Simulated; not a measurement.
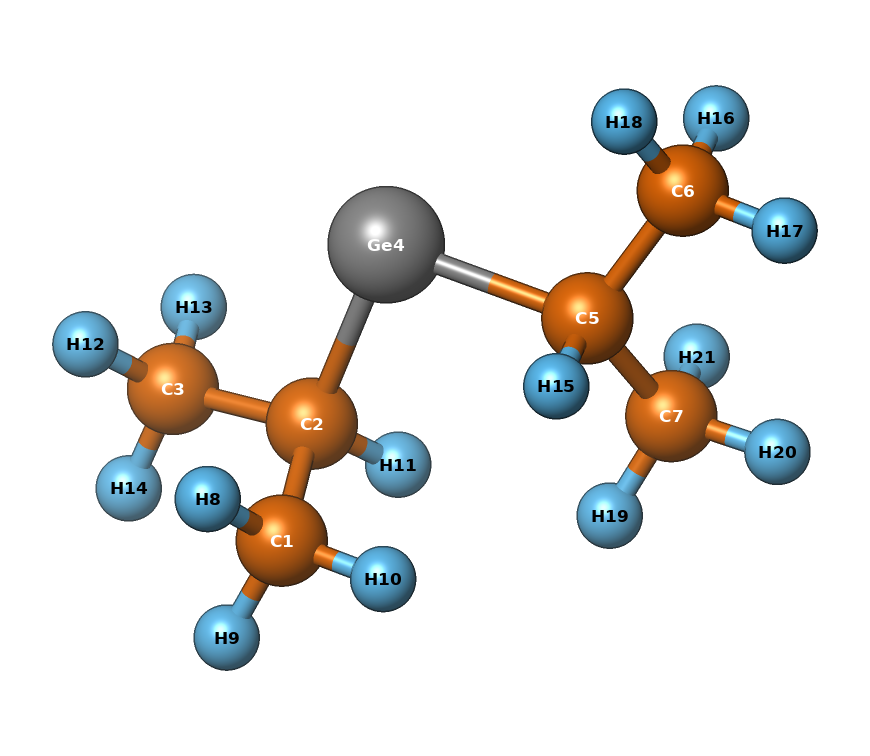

Numbered structure. The computed structure is the end point of a PBE0-D4/def2-TZVP optimisation. No frequency run is at hand to confirm it as a minimum.

List the bonds and their lengths. Leave out bonds to hydrogen.

| bond | length (Å) |
| --- | --- |
| C1–C2 | 1.529 |
| C2–C3 | 1.521 |
| C2–Ge4 | 2.011 |
| Ge4–C5 | 2.016 |
| C5–C6 | 1.524 |
| C5–C7 | 1.521 |

Time and hardware: the PBE0-D4/def2-TZVP relaxation behind this took 54 s (wall time) on one NVIDIA H100 GPU, with 2 threads of AMD EPYC 7R13. Shared host and GPU; development build.
